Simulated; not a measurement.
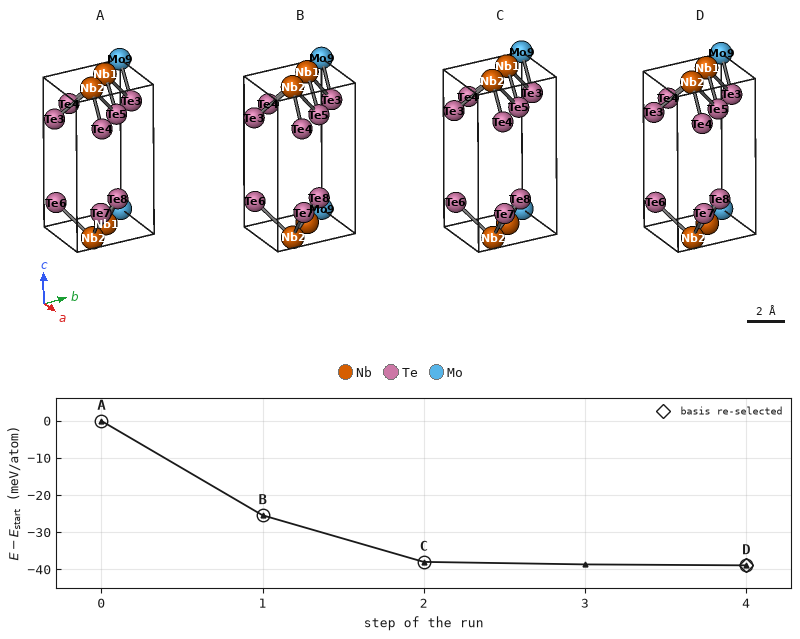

Frames of a relaxation of solid Nb2Te6Mo (a generated structure, set up in P1) (coarse preliminary run), marked on the history of the run. A ball-and-stick model of the cell of the calculation, seen slightly off an axis.

Level of theory: DFT PBE, scalar-relativistic, plane waves, PAW. Set-up: plane-wave cutoff 420 eV; k-point mesh 6 × 6 × 4; occupations gaussian; smearing width 0.2 eV; no spin polarisation; cell and atoms relaxed; force threshold 0.025 eV/Å; at most 60 steps.

Q: What happens along the run?

A: The atom that moves furthest relative to the cell is Te7 (0.14 Å along [3 2 −1]). By element the largest moves are Te 0.14 Å, Mo 0.11 Å, Nb 0.05 Å. Cell: a 6.247 → 6.281 Å (+0.5 %), b 6.249 → 6.282 Å (+0.5 %), c 8.388 → 8.726 Å (+4.0 %), β 91.2° → 91.0°, γ 120.7° → 120.0°. Volume +6.0 %. Some distances before and after: Te6–Mo9 2.572 → 2.761 Å, Nb1–Te4 2.658 → 2.807 Å, Nb2–Te5 2.699 → 2.807 Å, Nb1–Te6 2.880 → 2.807 Å. Among the angles between lasting bonds that change: Te5–Mo9–Te7 131.0° → 136.4°, Nb2–Te7–Mo9 85.5° → 81.3°, Te5–Mo9–Te6 140.5° → 136.3°. The space group stays P1 (No. 1). Over 3 accepted moves (4 points after the start) the energy falls by 38.9 meV per atom. Largest force component: 1.3 eV/Å at the start, 0.0072 eV/Å at the end. The pressure goes from 2.37 to 0.01 GPa. At 1 point the geometry stayed and the basis and grid were re-selected for the new cell (energy shift of 0.3 meV per atom at most each time). Cost: 110 s on 4 threads of AMD EPYC 9R45 96-Core Processor (Zen 5) (shared host), peak memory 1.7 GiB. From step 0 to 1: Te6 moves most (0.20 Å), volume +2.6 %, energy −25.4 meV per atom. From step 1 to 2: Te5 moves most (0.17 Å), volume +4.9 %, energy −12.6 meV per atom. From step 2 to 4: Te atoms move most (0.03 Å), volume −1.6 %, energy −0.9 meV per atom.

Limits of the set-up: layers or molecules are held without a dispersion correction, so their spacing is unreliable.
